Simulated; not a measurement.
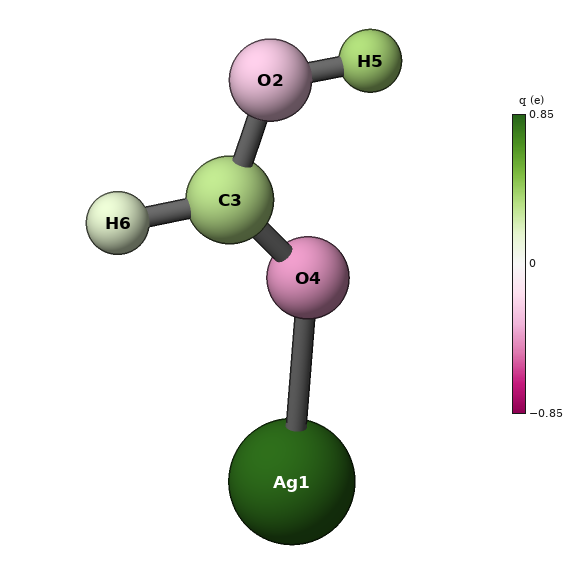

Atoms are coloured by their Mulliken charges. State: charge +1, singlet. The geometry was computed by an optimisation with PBE0-D4/def2-TZVP. Level of theory: RKS PBE0-D4/def2-TZVP, core potentials on Ag.

### Which atom carries the highest charge (most positive or least negative)?

Ag1 (0.82 e).

### And the lowest?

O4 (−0.42 e).

List the Mulliken charges.

```tsv
atom	value (e)
Ag1	0.82
O2	−0.26
C3	0.32
O4	−0.42
H5	0.37
H6	0.17
```

Mulliken values depend strongly on the basis set and can even reverse the polarity of a bond.

Cost: the PBE0-D4/def2-TZVP vibrational analysis behind this (6 atoms in its input) took 17 s of wall time on 4 threads of AMD EPYC 9R45. The host was shared, and the program was a development build.
